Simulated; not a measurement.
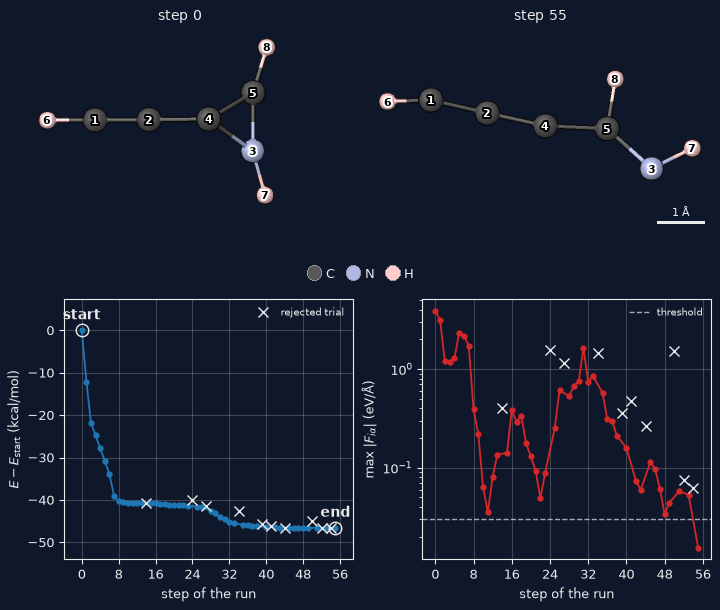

First and last geometry of a relaxation of C$_{4}$H$_{3}$N, with the history of the run. A ball-and-stick model, seen face on.



Method: RKS PBE-D4/def2-SVP.

Input file:
```yaml
crystal:
  periodic: [false, false, false]
  atoms:
    - {symbol: C, position_ang: [0.953606, 1.571727, 1.043781]}
    - {symbol: C, position_ang: [0.199925, 0.931815, 0.359514]}
    - {symbol: N, position_ang: [-0.172100, -0.925298, -1.129741]}
    - {symbol: C, position_ang: [-0.706136, 0.298859, -0.431258]}
    - {symbol: C, position_ang: [-0.893061, -1.162608, -0.113753]}
    - {symbol: H, position_ang: [1.615705, 2.143951, 1.647214]}
    - {symbol: H, position_ang: [0.399595, -1.113627, -1.953208]}
    - {symbol: H, position_ang: [-1.427624, -1.734902, 0.620794]}
basis:
  gaussian: {orbitals: def2-SVP}
hamiltonian: {xc: pbe, dispersion: d4}
relax: {f_tol: 0.03, max_steps: 250}
```

Command:
```bash
dft run in.yaml --threads 2 --pin off --events-out ev --progress --plain --max-ram 4352MiB
```

> What do the curves and the structures tell?

It converged. The energy falls by 46.6 kcal/mol in 45 accepted moves (55 points after the start). The largest force component goes from 3.9 to 0.016 eV/Å. The line search rejected the trial steps at points 14, 24, 27, 34, 39, 41, 44, 50 and more of the run, counted from 0. The largest move after the best rigid fit is that of H7, 1.78 Å. By element the largest moves are H 1.78 Å, N 0.93 Å, C 0.84 Å. Among the contacts that change: N3–C4 1.507 → 2.495 Å, C4–C5 1.507 → 1.370 Å, C1–C2 1.202 → 1.293 Å, C5–H8 1.074 → 1.137 Å. Bond angles that change, for instance: N3–C5–C4 65.1° → 138.8°, C2–C4–C5 114.3° → 168.3°, C5–N3–H7 158.6° → 110.0°. The run took 79 s on 2 threads of Intel Xeon Platinum 8259CL @ 2.50GHz, on a shared host.
